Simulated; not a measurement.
# BeH₂: zone-centre modes as displacements

BeH₂, trigonal, space group P3̄m1 (No. 164), with a = 2.310 Å and c = 4.102 Å. The arrows show how the atoms move in one of the vibrations at the zone centre; half a period later all arrows turn round. Modes computed with PBEsol by linear response (a plane-wave cutoff of 420 eV and 12 × 12 × 6 k-points), at the computed lattice constants.

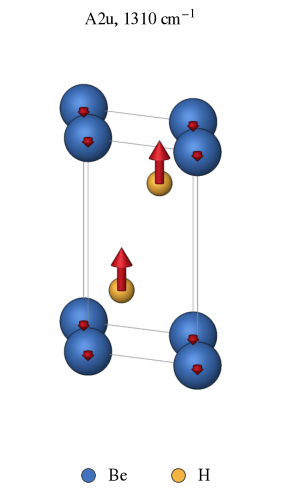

The A2u mode at 1310 cm⁻¹: H has 82 % of the kinetic energy. It absorbs infrared light.

The structure was drawn up for calculations; no measured crystal of this kind stands behind it.

Measured cost: 3.4 min on 4 threads of Arm Neoverse N1, overloaded host (DFPT phonons and Raman tensors, PBEsol, BeH2, 3 atoms, k-mesh 12×12×6, cutoff 420 eV).
